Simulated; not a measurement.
**Alloy of Ga2O3 and Al2O3 (42 of 48 Ga sites exchanged), 120 atoms**

How does this alloy cell relax, and what gap do PBEsol and HSE06 give?

Method: density functional theory, PAW datasets, plane waves.

## (1) Starting point

120 atoms (6 Ga, 42 Al, 72 O); a = 11.868 Å, b = 8.804 Å, c = 11.312 Å, α = 90.00°, β = 104.02°, γ = 90.00°. All atoms were shaken off their sites by about 0.02 Å along each axis; atoms next to an added one may be pushed further to make room.

Steps to follow: (2) PBEsol cell relaxation at the single k point (¼, ¼, ¼), on 1 × NVIDIA H100 80GB HBM3 with 4 threads of AMD EPYC 7R13; (3) HSE06 single point at the single k point (¼, ¼, ¼), on 1 × NVIDIA H100 80GB HBM3 with 4 threads of AMD EPYC 7R13.

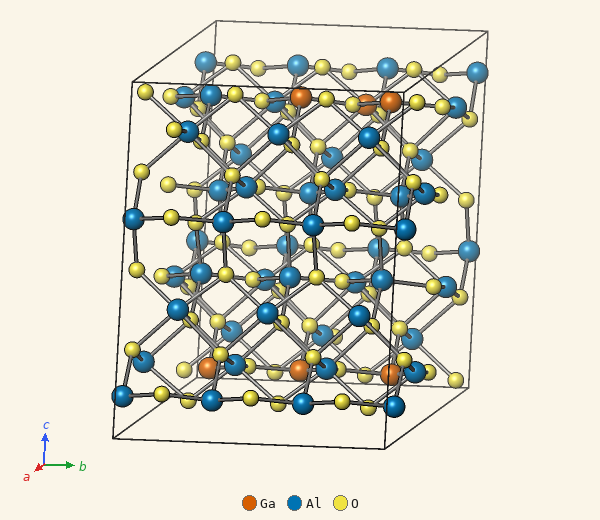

The starting cell, seen slightly off an axis (gallium orange, aluminium blue, oxygen yellow). Atoms on faces are repeated.

## (2) PBEsol relaxation of the cell and the positions

in.yaml reads:

```yaml
crystal:
  lattice:
    - [11.868312, 0.000000, -0.026204]
    - [0.000000, 8.803579, 0.000000]
    - [-2.717084, 0.000000, 10.981068]
  atoms:
    - { symbol: Ga, position: [0.408514, 0.164594, 0.101414] }
    - { symbol: Ga, position: [0.409878, 0.499474, 0.104707] }
    - { symbol: Ga, position: [0.405997, 0.833312, 0.102138] }
    - { symbol: Ga, position: [0.340345, 0.667952, 0.842092] }
    - { symbol: Ga, position: [0.593854, 0.502889, 0.901793] }
    - { symbol: Ga, position: [0.588332, 0.832212, 0.897590] }
    - { symbol: Al, position: [0.410486, 0.166299, 0.599527] }
    - { symbol: Al, position: [0.409197, 0.499804, 0.601537] }
    - { symbol: Al, position: [0.410041, 0.834937, 0.602708] }
    - { symbol: Al, position: [0.156903, 0.166000, 0.160498] }
    - { symbol: Al, position: [0.156951, 0.163819, 0.656651] }
    - { symbol: Al, position: [0.156145, 0.499384, 0.158795] }
    - { symbol: Al, position: [0.160025, 0.501008, 0.657752] }
    - { symbol: Al, position: [0.157473, 0.830124, 0.159294] }
    - { symbol: Al, position: [0.159315, 0.830939, 0.661664] }
    - { symbol: Al, position: [0.088396, 0.000495, 0.398466] }
    - { symbol: Al, position: [0.088090, 0.995951, 0.898370] }
    - { symbol: Al, position: [0.090264, 0.332578, 0.395363] }
    - { symbol: Al, position: [0.094269, 0.337178, 0.900260] }
    - { symbol: Al, position: [0.092652, 0.668812, 0.396768] }
    - { symbol: Al, position: [0.091967, 0.666301, 0.901722] }
    - { symbol: Al, position: [0.908793, 0.999924, 0.103455] }
    - { symbol: Al, position: [0.906476, 0.004529, 0.599902] }
    - { symbol: Al, position: [0.907609, 0.328913, 0.101249] }
    - { symbol: Al, position: [0.908016, 0.334889, 0.601526] }
    - { symbol: Al, position: [0.909307, 0.664968, 0.101918] }
    - { symbol: Al, position: [0.912979, 0.667391, 0.603089] }
    - { symbol: Al, position: [0.660903, 0.996940, 0.157266] }
    - { symbol: Al, position: [0.658400, 0.995166, 0.657537] }
    - { symbol: Al, position: [0.658429, 0.333023, 0.157923] }
    - { symbol: Al, position: [0.656651, 0.338606, 0.655909] }
    - { symbol: Al, position: [0.656271, 0.668780, 0.156926] }
    - { symbol: Al, position: [0.659107, 0.665884, 0.658714] }
    - { symbol: Al, position: [0.341244, 0.997975, 0.341459] }
    - { symbol: Al, position: [0.340804, 0.998725, 0.844398] }
    - { symbol: Al, position: [0.339562, 0.331085, 0.341727] }
    - { symbol: Al, position: [0.340690, 0.332261, 0.840944] }
    - { symbol: Al, position: [0.339213, 0.663349, 0.344278] }
    - { symbol: Al, position: [0.587036, 0.168938, 0.397641] }
    - { symbol: Al, position: [0.593257, 0.171299, 0.898096] }
    - { symbol: Al, position: [0.592531, 0.497507, 0.397456] }
    - { symbol: Al, position: [0.589002, 0.835111, 0.398658] }
    - { symbol: Al, position: [0.840230, 0.165570, 0.339213] }
    - { symbol: Al, position: [0.840544, 0.167710, 0.838199] }
    - { symbol: Al, position: [0.841922, 0.496185, 0.338845] }
    - { symbol: Al, position: [0.840534, 0.500394, 0.840645] }
    - { symbol: Al, position: [0.840860, 0.833554, 0.341062] }
    - { symbol: Al, position: [0.839920, 0.833738, 0.840737] }
    - { symbol: O, position: [0.335674, 0.166011, 0.441906] }
    - { symbol: O, position: [0.339521, 0.170226, 0.945703] }
    - { symbol: O, position: [0.335867, 0.495186, 0.444177] }
    - { symbol: O, position: [0.334528, 0.498475, 0.942010] }
    - { symbol: O, position: [0.337473, 0.837272, 0.445243] }
    - { symbol: O, position: [0.336134, 0.835595, 0.945343] }
    - { symbol: O, position: [0.327377, 0.162728, 0.217234] }
    - { symbol: O, position: [0.325843, 0.161618, 0.718590] }
    - { symbol: O, position: [0.327087, 0.501084, 0.215484] }
    - { symbol: O, position: [0.327951, 0.496333, 0.717534] }
    - { symbol: O, position: [0.325966, 0.832142, 0.217292] }
    - { symbol: O, position: [0.326010, 0.835230, 0.715894] }
    - { symbol: O, position: [0.003763, 0.167904, 0.368743] }
    - { symbol: O, position: [0.002679, 0.164576, 0.871885] }
    - { symbol: O, position: [0.007857, 0.496497, 0.372369] }
    - { symbol: O, position: [0.006169, 0.500076, 0.872588] }
    - { symbol: O, position: [0.006504, 0.831426, 0.373069] }
    - { symbol: O, position: [0.003994, 0.833279, 0.873607] }
    - { symbol: O, position: [0.161854, 0.999797, 0.049008] }
    - { symbol: O, position: [0.156928, 0.000844, 0.553163] }
    - { symbol: O, position: [0.160314, 0.333325, 0.052066] }
    - { symbol: O, position: [0.162307, 0.331290, 0.554168] }
    - { symbol: O, position: [0.162301, 0.665826, 0.054037] }
    - { symbol: O, position: [0.161114, 0.664739, 0.551908] }
    - { symbol: O, position: [0.835179, 0.005570, 0.445280] }
    - { symbol: O, position: [0.836200, 0.001874, 0.943799] }
    - { symbol: O, position: [0.837563, 0.334208, 0.442237] }
    - { symbol: O, position: [0.836782, 0.332262, 0.946710] }
    - { symbol: O, position: [0.835504, 0.667408, 0.443905] }
    - { symbol: O, position: [0.838615, 0.668979, 0.943786] }
    - { symbol: O, position: [0.176449, 0.002612, 0.284499] }
    - { symbol: O, position: [0.170507, 0.001249, 0.782744] }
    - { symbol: O, position: [0.166825, 0.335599, 0.281373] }
    - { symbol: O, position: [0.174724, 0.333975, 0.784311] }
    - { symbol: O, position: [0.172449, 0.666686, 0.283128] }
    - { symbol: O, position: [0.175713, 0.667025, 0.785529] }
    - { symbol: O, position: [0.824214, 0.002106, 0.219385] }
    - { symbol: O, position: [0.826197, 0.000887, 0.717935] }
    - { symbol: O, position: [0.824754, 0.326784, 0.215205] }
    - { symbol: O, position: [0.827279, 0.335153, 0.717678] }
    - { symbol: O, position: [0.826881, 0.667948, 0.217760] }
    - { symbol: O, position: [0.823388, 0.663157, 0.715911] }
    - { symbol: O, position: [0.492616, 0.995012, 0.128162] }
    - { symbol: O, position: [0.495512, 0.003223, 0.625909] }
    - { symbol: O, position: [0.494265, 0.332908, 0.125812] }
    - { symbol: O, position: [0.494596, 0.331948, 0.629315] }
    - { symbol: O, position: [0.494619, 0.664543, 0.126735] }
    - { symbol: O, position: [0.496366, 0.666379, 0.629744] }
    - { symbol: O, position: [0.505102, 0.001025, 0.370748] }
    - { symbol: O, position: [0.505384, 0.998192, 0.874651] }
    - { symbol: O, position: [0.504033, 0.335938, 0.371146] }
    - { symbol: O, position: [0.507026, 0.334750, 0.872231] }
    - { symbol: O, position: [0.507496, 0.665681, 0.376056] }
    - { symbol: O, position: [0.503180, 0.667727, 0.871059] }
    - { symbol: O, position: [0.661366, 0.169416, 0.053648] }
    - { symbol: O, position: [0.662619, 0.161817, 0.552156] }
    - { symbol: O, position: [0.664254, 0.501216, 0.055161] }
    - { symbol: O, position: [0.660640, 0.498322, 0.556940] }
    - { symbol: O, position: [0.664245, 0.832960, 0.053446] }
    - { symbol: O, position: [0.660402, 0.835510, 0.555973] }
    - { symbol: O, position: [0.674706, 0.165312, 0.282011] }
    - { symbol: O, position: [0.672373, 0.168465, 0.782937] }
    - { symbol: O, position: [0.675503, 0.500060, 0.283533] }
    - { symbol: O, position: [0.677169, 0.503350, 0.783155] }
    - { symbol: O, position: [0.670887, 0.831165, 0.283214] }
    - { symbol: O, position: [0.672939, 0.830658, 0.782481] }
    - { symbol: O, position: [0.995581, 0.169189, 0.129378] }
    - { symbol: O, position: [0.995737, 0.168954, 0.624627] }
    - { symbol: O, position: [0.997876, 0.497659, 0.127992] }
    - { symbol: O, position: [0.995196, 0.504612, 0.629300] }
    - { symbol: O, position: [0.994023, 0.833160, 0.127105] }
    - { symbol: O, position: [0.996297, 0.834038, 0.627697] }
  symmetry: { detect: false }
kpoints:
  mp_grid: { grid: [1, 1, 1], shift: [0.25, 0.25, 0.25] }
hamiltonian:
  xc: pbesol
scf:
  occupations: { method: fermi_dirac, width: 0.01 }
relax:
  f_tol: 0.03
  max_steps: 80
  escape_saddle: false
  adjacent_minimum: "off"
  cell: { fix: [alpha, beta, gamma] }
output:
  forces: true
  eigenvalues: true
  populations: true
```

The run is started by

```
dft run in.yaml --threads 4 --pin off --max-ram 61750MiB --runs-dir r --events-out ev --progress --plain --backend cuda --devices 0, --max-vram 37GiB
```

Output:

```text
Pseudopotentials: kind: paw
Functional definition: PBEsol
  exchange = pbesol_x
  correlation = pbesol_c
Crystal: 120 atoms, lattice volume = 1146.715 Å³
Basis set: ecut = 420 eV, 22383 PW (Γ), exchange–correlation on 160×120×160 points (8 copies of the dense FFT grid, shifted against one another)
Bands: 438, of which v1, the nominal top of the filled ones, is band 318 counted from 1 (317 counted from 0)
Symmetry: 1 space group operations
k-points: 1
Non-local potential: Ga, projectors of the file, l = 0: 2, l = 1: 2, l = 2: 3, l = 3: 1
Non-local potential: Al, projectors of the file, l = 0: 2, l = 1: 2, l = 2: 1
Non-local potential: O, projectors of the file, l = 0: 2, l = 1: 2, l = 2: 1
PAW form: soft (Blöchl's): semilocal exchange-correlation on the pseudo side does not see the compensation charge
PAW frozen core: Ga, regenerated for the run's functional, and the local potential with it (the file was generated under x = pbe(κ = 0.804, μ = 0.2195149727645171), c = pbe(β = 0.06672455060314922))
PAW frozen core: Al, regenerated for the run's functional, and the local potential with it (the file was generated under x = pbe(κ = 0.804, μ = 0.2195149727645171), c = pbe(β = 0.06672455060314922))
PAW frozen core: O, regenerated for the run's functional, and the local potential with it (the file was generated under x = pbe(κ = 0.804, μ = 0.2195149727645171), c = pbe(β = 0.06672455060314922))
PAW one-centre angular grid: Ga, 590 points (default); XC on 64 Gauss nodes
PAW one-centre angular grid: Al, 110 points (default); XC on 64 Gauss nodes
PAW one-centre angular grid: O, 110 points (default); XC on 64 Gauss nodes
Initial density: superposition of atomic densities (neutral atoms: chi_scale 0, normalization atom), corrected by the library's trained network
Initial wavefunctions: pseudopotential atomic-orbital guess
Functional: x = pbesol(κ = 0.804, μ = 0.12345679012345678), c = pbesol(β = 0.046)
SCF iter   1: F=—  HF=-85034.774937 eV  |F-HF|=—  |Δ(HF+E_count)|=         —  Δρ=1.49e-2  dr2=2.02e0  ethr=1.77e-3  ⟨swp⟩=6.0  Hψ=1908  notcnv=0  defer=70
preconditioner: auto → Resta (q_TF=auto, 2.473 Å⁻¹)  ε∞=3.7  [insulator: Δε(μ)=4.796 eV  Ē_g=16.727 eV  σ=0.010 eV  W_gap=1.00  n_scr=298 (ndim 8)  ℏωp=27.7 eV  f_vac=0.000  D(μ)=0.00/eV (n_scr^D=0)  ε∞_Penn≈3.7]
SCF iter   2: F=—  HF=-85034.169841 eV  |F-HF|=—  |Δ(HF+E_count)|=   6.05e-1  Δρ=2.05e-3  dr2=2.83e-2  ethr=3.18e-4  ⟨swp⟩=2.0  Hψ=679  notcnv=0  defer=116
[... 4 lines of SCF cycles left out ...]
SCF iter   7: F=—  HF=-85034.170800 eV  |F-HF|=—  |Δ(HF+E_count)|=   5.53e-7  Δρ=1.20e-5  dr2=1.37e-6  ethr=1.35e-9  ⟨swp⟩=2.0  Hψ=633  notcnv=0  defer=116
SCF iter   8: F=-85034.170800 eV  HF=-85034.170800 eV  |F-HF|=2.85e-8  |Δ(HF+E_count)|=   2.17e-7  Δρ=2.98e-6  dr2=8.55e-8  ethr=1.57e-11  ⟨swp⟩=19.0  Hψ=2739  notcnv=0
SCF 1 converged in 8 iterations: F = -85034.170800 eV  dr2 = 8.55e-8
relax step   1: F+E_penalty+E_count = -85034.17080007 eV  Δ(F+E_penalty+E_count) = +0.000e0 eV  max|allowed force component| = 2.779e0 eV/Å  Δτ_max = 0.0000 Å  P = +0.945 GPa  Ω = 1146.715 Å³  fix = [alpha, beta, gamma]  reactions: alpha +0.199, beta -0.185, gamma +0.085 GPa/rad  (8 SCF iters, dr2 threshold 1.00e-7 eV, accepted)
[... 13 lines left out ...]
relax step   2: F+E_penalty+E_count = -85035.92298709 eV  Δ(F+E_penalty+E_count) = -1.752e0 eV  max|allowed force component| = 1.604e0 eV/Å  Δτ_max = 0.0644 Å  P = +0.192 GPa  Ω = 1147.572 Å³  energy of the carried Pulay correction = -4.420e-3 eV  fix = [alpha, beta, gamma]  reactions: alpha +0.170, beta -0.057, gamma +0.081 GPa/rad  (6 SCF iters, dr2 threshold 1.20e-5 eV, accepted)
[... 5 lines left out ...]
relax step   3: F+E_penalty+E_count = -85036.74560437 eV  Δ(F+E_penalty+E_count) = -8.226e-1 eV  max|allowed force component| = 2.337e-1 eV/Å  Δτ_max = 0.1054 Å  P = -0.104 GPa  Ω = 1146.070 Å³  energy of the carried Pulay correction = +3.326e-3 eV  fix = [alpha, beta, gamma]  reactions: alpha -0.023, beta +0.088, gamma -0.001 GPa/rad  (7 SCF iters, dr2 threshold 1.20e-5 eV, accepted)
[... 3 lines left out ...]
relax step   4: F+E_penalty+E_count = -85036.77357537 eV  Δ(F+E_penalty+E_count) = -2.797e-2 eV  max|allowed force component| = 6.455e-2 eV/Å  Δτ_max = 0.0209 Å  P = +0.025 GPa  Ω = 1145.346 Å³  energy of the carried Pulay correction = +7.063e-3 eV  fix = [alpha, beta, gamma]  reactions: alpha -0.006, beta +0.059, gamma +0.009 GPa/rad  (6 SCF iters, dr2 threshold 3.41e-6 eV, accepted)
[... 11 lines left out ...]
relax step   5: F+E_penalty+E_count = -85036.77434935 eV  Δ(F+E_penalty+E_count) = -7.740e-4 eV  max|allowed force component| = 1.867e-2 eV/Å  Δτ_max = 0.0044 Å  P = +0.003 GPa  Ω = 1145.539 Å³  energy of the carried Pulay correction = +6.067e-3 eV  fix = [alpha, beta, gamma]  reactions: alpha -0.007, beta +0.058, gamma +0.011 GPa/rad  (6 SCF iters, dr2 threshold 2.60e-7 eV, accepted)
[... 11 lines left out ...]
relax step   6: F+E_penalty+E_count = -85036.76969130 eV  Δ(F+E_penalty+E_count) = +4.658e-3 eV  max|allowed force component| = 1.907e-2 eV/Å  Δτ_max = 0.0000 Å  P = -0.004 GPa  Ω = 1145.539 Å³  fix = [alpha, beta, gamma]  reactions: alpha -0.000, beta +0.075, gamma +0.013 GPa/rad  stress off target by 2.50e-2 GPa on what of the cell is left free  SCF on the basis re-selected at this cell (its ene [...]
SCF converged after 6 iterations
Free energy (F): -85036.769691 eV
Harris-Foulkes:  -85036.769691 eV  (|F-HF|=2.33e-10)
Internal energy: -85036.769691 eV  (E = F + TS)
E sigma→0 (E₀):  -85036.769691 eV
Fermi energy:    9.194615 eV
--- Per-component energies (eV) ---
  E_band       = -180.637295
  E_kinetic    = 14580.109264
  E_local      = -42374.122406  (includes V_loc(G=0)·N_el)
  E_nonlocal   = 6480.621665
  E_hartree    = 17433.746973
  E_xc         = -7391.673704
  E_vxc        = -8414.734118  (∫ρ·V_xc dr)
  E_paw        = -41857.461198  (= ΣΔE_a)
  E_vpaw       = -5320.186284  (= ΣTr[D̂ρ^β])
  E_aug_tail   = 0.179386  (compensation charges beyond the density's cutoff)
  E_ewald      = -31916.692106
  E_core_change = 8.522435  (= ΣΔE_core)
  E_smearing   = -0.000000  (= −TS)
  E_closure    = 0.000000  (closes the sum)
  Σ components = -85036.769691   (vs F -85036.769691, Δ=0.00e0)
--- Forces (eV/Å), atoms counted from 1 ---
  atom   1  Ga    -0.00081723     0.00102885     0.00541360
  atom   2  Ga     0.00016555    -0.00084137     0.00893085
  atom   3  Ga     0.00126305     0.00182407     0.00900570
  atom   4  Ga     0.00373512    -0.00080171    -0.01906813
[... 6 atoms left out ...]
  atom  11  Al    -0.00213871     0.00032123    -0.00622727
[... 1 atom left out ...]
  atom  13  Al    -0.00278096    -0.00159455    -0.00694757
[... 1 atom left out ...]
  atom  15  Al    -0.00263922     0.00141308    -0.00759557
[... 16 atoms left out ...]
  atom  32  Al    -0.00104741    -0.00072833     0.00648263
[... 25 atoms left out ...]
  atom  58  O     -0.00079431     0.00103576     0.00635638
[... 62 atoms left out ...]
  max |Σ_I F_I| component: 1.39e-5 eV/Å
--- Stress (GPa, compression-positive) ---
        0.010421      -0.012665      -0.074366
       -0.012665      -0.025037       0.000288
       -0.074368       0.000288       0.002130
  P = ⅓ Tr σ = -0.0042 GPa (-0.042 kbar)
--- Band table (eV) ---
  k-point 0: bands = [... 306 lower levels ..., "6.3352", "6.3465", "6.5183", "6.5226", "6.5973", "6.6145", "6.6502", "6.6770", "6.6861", "6.7114", "6.7268", "6.8911", "11.4982", "12.3510", "12.5384", "12.7032", "13.0608", "13.3099", "13.3779", "13.6403", "13.7070", "13.7624", "13.8646", "13.9517", ... 108 higher levels ...]
--- Relaxed structure (5 steps of the walk, 5 accepted, 1 SCFs on fresh bases) ---
  F+E_penalty+E_count = -85036.76969130 eV   max|allowed force component| = 1.907e-2 eV/Å   (the final SCF, on the basis selected at the relaxed cell)
  cell:  # Å, volume = 1145.5391 Å³
    - [11.866057410681124, -9.007979927879733e-115, -0.026658548744939396]
    - [-6.646951537562866e-115, 8.795165115392223, 1.5813167028992442e-114]
    - [-2.716985264807554, 2.177589229473734e-114, 10.982493056553714]
  atoms:
    - { symbol: Ga, position: [0.406811577170312, 0.16654872480575297, 0.0994557485531481] }
    - { symbol: Ga, position: [0.40783327517966256, 0.4988974338836439, 0.10204492081289343] }
[... 118 atoms left out; the next input holds them all, rounded ...]
--- Löwdin populations: 120 sites ---
  site symbol       q [e]
     0     Ga     11.9776
     1     Ga     11.9795
[... 118 atoms left out ...]
  spilling = 0.007047 (of n_electrons = 636.000000)
```

Wall time 24 s (1 × NVIDIA H100 80GB HBM3 with 4 threads of AMD EPYC 7R13, shared host); peak host memory 1.5 GiB.

The walk (solves on a freshly chosen basis count as rows, and their energies jump a little):

| accepted step | energy change (eV) | largest force component (eV/Å) | SCF cycles | pressure (GPa) |
| --- | --- | --- | --- | --- |
| 1 | 0.000 | 2.779 | 8 | 0.94 |
| 2 | -1.752 | 1.604 | 6 | 0.19 |
| 3 | -2.575 | 0.234 | 7 | -0.10 |
| 4 | -2.603 | 0.065 | 6 | 0.03 |
| 5 | -2.604 | 0.019 | 6 | 0.00 |
| 6 | -2.599 | 0.019 | 6 | 0.00 |

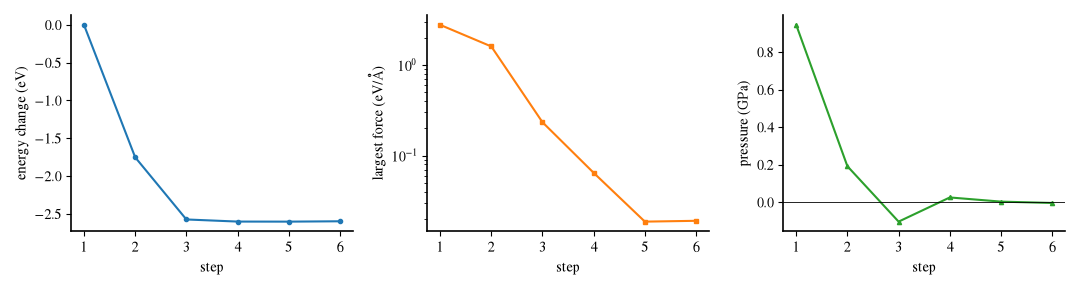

Energy, largest force component and pressure along the relaxation.

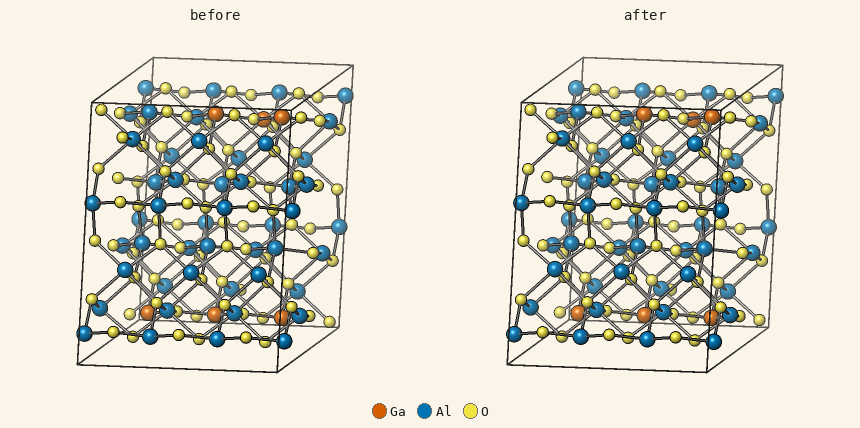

Before and after, at one scale.

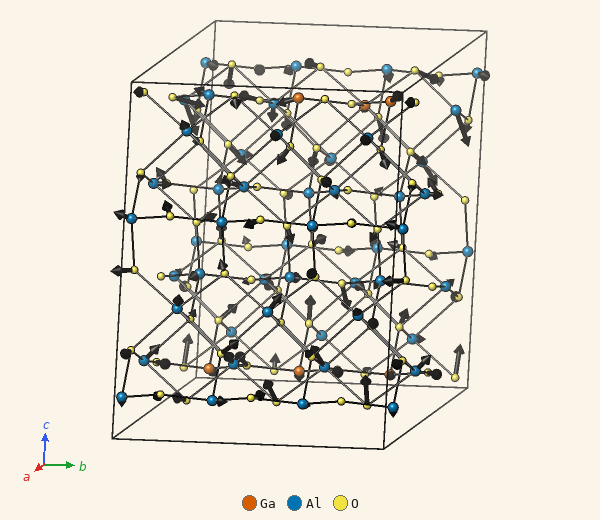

The relaxed cell; black arrows show the larger shifts of the atoms, drawn 14 times longer.

|  | before | after | change |
| --- | --- | --- | --- |
| a (Å) | 11.868 | 11.866 | -0.02 % |
| b (Å) | 8.804 | 8.795 | -0.10 % |
| c (Å) | 11.312 | 11.314 | +0.01 % |
| volume (Å³/atom) | 9.556 | 9.546 | -0.10 % |

Bond lengths by pair after relaxation (within a distance cut, which drops stretched bonds):

```
pair  count  mean (Å)  spread (Å)  least   most
Al–O    214     1.874       0.088  1.756  2.018
Ga–O     26     1.870       0.071  1.823  2.072
```

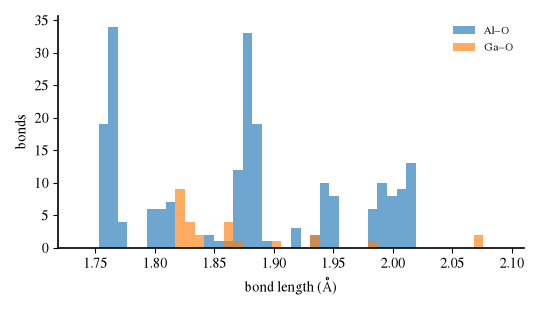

Spread of the bond lengths.

Spacing of the frontier levels at the single k point (¼, ¼, ¼): 4.61 eV (6.891 to 11.498 eV). This point lies off Γ, so the spacing can exceed the gap by much.

(Continued in part 2 of 2.)
